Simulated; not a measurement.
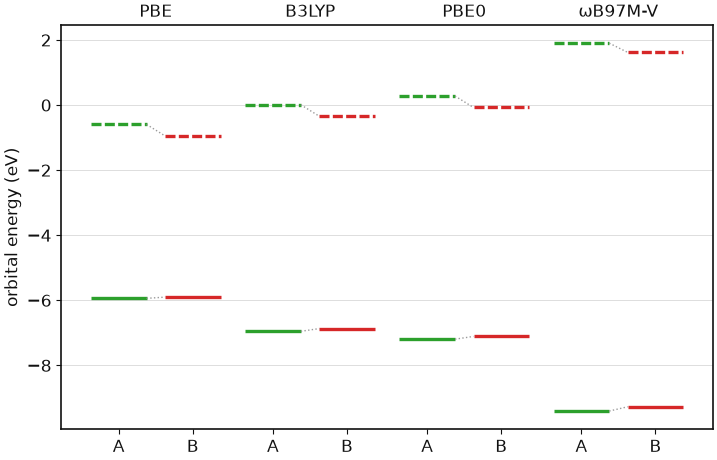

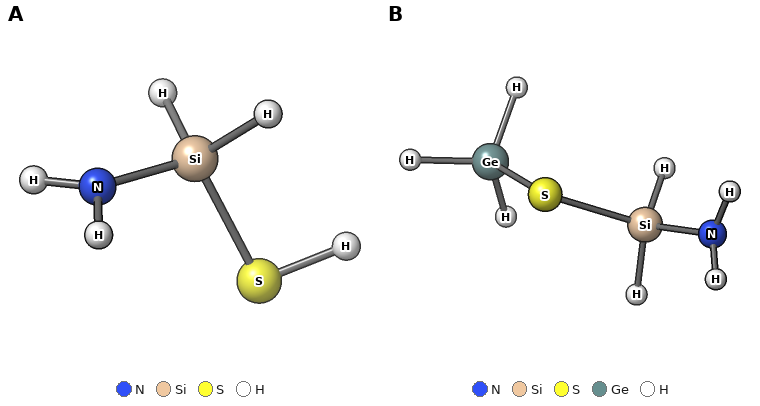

One change: A, SiNH₅S (SMILES N[SiH2]S), becomes B, GeSiNH₇S (SMILES N[SiH2][S][GeH3]). H on S is replaced by GeH₃. HOMO (solid) and LUMO (dashed) computed in def2-TZVPP at PBE0-D4/def2-TZVP geometries, both minima by their frequencies, gas phase. Empty levels above zero depend strongly on the basis.

What does the change do to HOMO and LUMO?

PBE: the HOMO rises by 0.04 eV, the LUMO falls by 0.35 eV, and the separation goes from 5.34 to 4.95 eV. B3LYP: the HOMO rises by 0.08 eV, the LUMO falls by 0.35 eV, and the separation goes from 6.96 to 6.53 eV. PBE0: the HOMO rises by 0.09 eV, the LUMO falls by 0.35 eV, and the separation goes from 7.47 to 7.04 eV. ωB97M-V: the HOMO rises by 0.13 eV, the LUMO falls by 0.29 eV, and the separation goes from 11.31 to 10.89 eV.

Do the functionals agree on the effect?

They agree on the direction for both levels; the HOMO shift lies between 0.04 and 0.13 eV and the LUMO shift between −0.35 and −0.29 eV, while the separations themselves differ by up to 6.0 eV between functionals.

Caveats: one conformer of each flexible molecule.
